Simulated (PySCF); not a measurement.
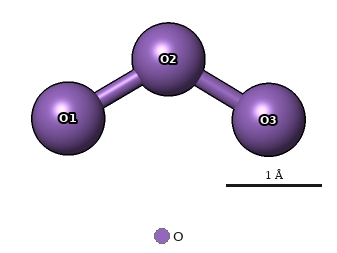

*The structure (ball-and-stick view, seen on its broad side; atoms are numbered from 1 in the order of the input).*

**Run report: O$_{3}$, core-level calculation**

- system: O$_{3}$ (ozone)
- method: delta-SCF UKS r2SCAN, pcX-2 on the ionised atom, pcseg-1 elsewhere, spin-free X2C (PySCF 2.14.0)

Figures and captions count atoms from 1; the log counts them from 0 in places.

Log
```
ground state, core basis on atom 0 (O), 73 functions
  cycle   1  E = -225.34667166  |g| = 8.61e-01
  cycle   2  E = -224.68946887  |g| = 2.09e+00
  cycle   3  E = -225.25213243  |g| = 9.99e-01
  cycle   4  E = -225.45964318  |g| = 2.27e-01
  cycle   5  E = -225.46974324  |g| = 2.89e-02
  cycle   6  E = -225.46991030  |g| = 5.57e-03
  cycle   7  E = -225.46991612  |g| = 1.47e-03
  cycle   8  E = -225.46991639  |g| = 1.34e-04
  E(ground) = -225.46928121 Eh
hole in O 1s of atom 0
  cycle   1  E = -204.76298504  |g| = 2.21e+00
  cycle   2  E = -201.77437296  |g| = 3.27e+00
  cycle   3  E = -203.96454027  |g| = 1.91e+00
  cycle   4  E = -205.37946865  |g| = 7.11e-01
  cycle   5  E = -205.54355864  |g| = 2.67e-01
  cycle   6  E = -205.55838321  |g| = 1.62e-01
  cycle   7  E = -205.56785492  |g| = 3.36e-02
  cycle   8  E = -205.56851418  |g| = 9.04e-03
  cycle   9  E = -205.56877518  |g| = 7.53e-03
  cycle  10  E = -205.56903500  |g| = 3.33e-03
  cycle  11  E = -205.56906695  |g| = 8.89e-04
  cycle  12  E = -205.56906695  |g| = 7.16e-04
  cycle  13  E = -205.56906800  |g| = 6.02e-05
  E(ion) = -205.56821178 Eh   <S^2> = 0.8810   hole on atom = 1.000   binding energy = 541.536 eV
ground state, core basis on atom 1 (O), 73 functions
  cycle   1  E = -225.47426539  |g| = 1.52e-01
  cycle   2  E = -225.42261484  |g| = 5.08e-01
  cycle   3  E = -225.47025647  |g| = 1.77e-01
  cycle   4  E = -225.47578027  |g| = 7.74e-02
  cycle   5  E = -225.47677562  |g| = 2.40e-03
  cycle   6  E = -225.47677631  |g| = 7.28e-04
  cycle   7  E = -225.47677751  |g| = 9.77e-05
  E(ground) = -225.47581502 Eh
hole in O 1s of atom 1
  cycle   1  E = -204.58487534  |g| = 2.21e+00
  cycle   2  E = -203.24894142  |g| = 2.75e+00
  cycle   3  E = -205.12768972  |g| = 8.84e-01
  cycle   4  E = -205.31683906  |g| = 3.78e-01
  cycle   5  E = -205.32507594  |g| = 3.00e-01
  cycle   6  E = -205.34063305  |g| = 2.34e-01
  cycle   7  E = -205.36425260  |g| = 5.32e-03
  cycle   8  E = -205.36426606  |g| = 1.75e-03
  cycle   9  E = -205.36426787  |g| = 5.48e-04
  cycle  10  E = -205.36427000  |g| = 8.72e-04
  cycle  11  E = -205.36426884  |g| = 5.51e-04
  cycle  12  E = -205.36426779  |g| = 7.07e-05
  E(ion) = -205.36315534 Eh   <S^2> = 0.7672   hole on atom = 1.000   binding energy = 547.293 eV
```

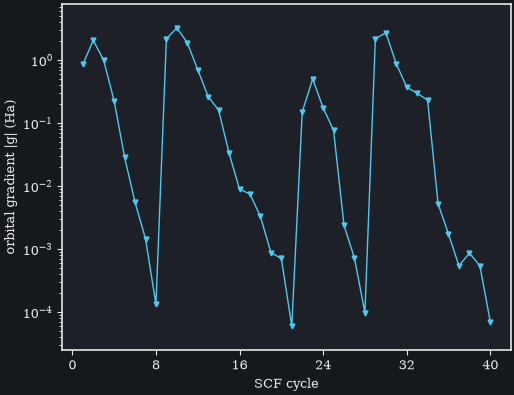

*Convergence of the self-consistent field: orbital gradient |g| against the SCF cycle.*

All cycles printed in the log are drawn one after another.

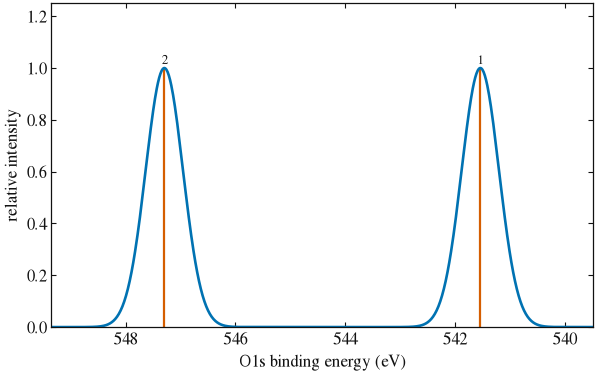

*O1s binding energies by ΔSCF of the atoms computed, labelled by atom number, with a Gaussian envelope of 0.8 eV full width.*

They run from 541.54 eV (atom 1) to 547.29 eV (atom 2).

This output came from the following input.

The input
```
{"job": {"kind": "xps", "xc": "r2SCAN"}, "charge": 0, "multiplicity": 1}
O     -0.970664    -0.309799     0.014052
O      0.022806     0.420250    -0.038471
O      1.139629    -0.104174    -0.056109
```

The first line tells a small driver script what to run in PySCF; the rest is the geometry in Å.

Launched with:
```bash
OMP_NUM_THREADS=1 python <driver script> task.json out
```

Results in brief

| quantity | value |
| --- | --- |
| outcome | converged |
| hardware | 1 CPU thread, shared host |
| wall time | 3.6 s |
| peak memory | 0.27 GiB |

Notes

The core-hole state is spin-contaminated.

Hardware: one thread of Arm Neoverse N1. The machine was shared with other jobs.
